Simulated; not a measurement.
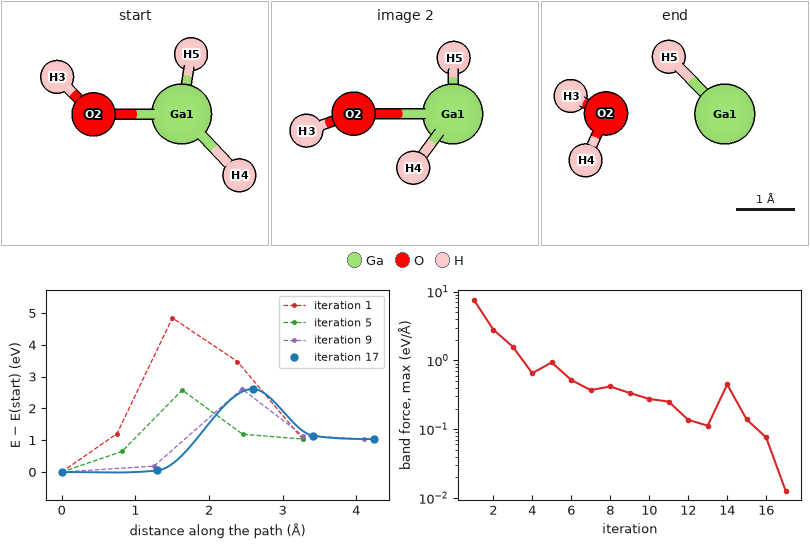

A nudged-elastic-band calculation for GaH$_{3}$O. Images are numbered from 0 (start) to 4 (end). The plot follows the band through its iterations. The picture is a ball-and-stick view, seen from a free direction.

Theory: RKS PBE0/def2-mTZVP. Run with 3 movable images; climbing image; force threshold 0.05 eV/Å; iteration limit 60; starting path through a guess of the saddle point.

Q: Judge this run.

A: The run is converged, with reservations. The band converged in 17 iterations. The largest component of the band force went from 7.7 to 0.013 eV/Å. The climbing image converged on the top of the path. Its curvatures weren't checked. So few images resolve the path coarsely. The first iteration put the highest image at 4.85 eV. The energy climbs by 2.61 eV to image 2 and then falls by 1.58 eV, so the end point sits at +1.04 eV.

The PBE0/def2-mTZVP path search behind this (5 atoms in its input) took 1.8 min on one thread of Arm Neoverse V1, with a peak memory of 0.12 GiB. The host was shared with other jobs. The program was a development build.
